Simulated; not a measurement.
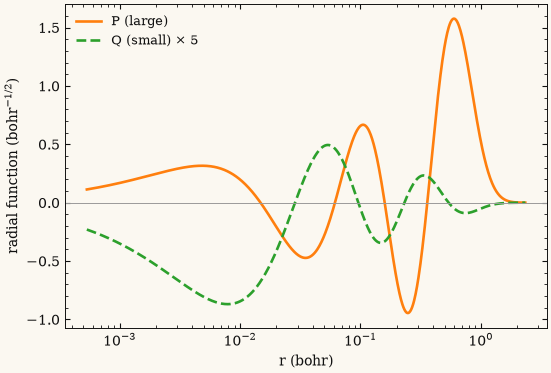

The Pu²³⁺ ion in the configuration [Xe] 4f14 5d3 (5d3/2: 3). Level of theory: Dirac Kohn-Sham, PBE, spin-unpolarised, spherical densities, point nucleus. Computed with the in-house radial solver.

The plot shows the large and small radial components of one occupied spinor.

Which spinor (n, l, j) is it?

Answer. It is 5s1/2. The spinor has κ = −1: the large component has l = 0 and 4 radial nodes (r = 0.0148, 0.0613, 0.159 and 0.359 bohr), the small one has l = 1. The small component carries 0.15 % of the norm; ⟨r⟩ = 0.614 bohr and the eigenvalue is −838.9 eV. The nodes of P give n − l − 1 and its extent picks the shell; Q has as many nodes as P for κ < 0 and one more for κ > 0.

Time and hardware: the run behind this took 0.18 s of wall time on one thread (processor not recorded).
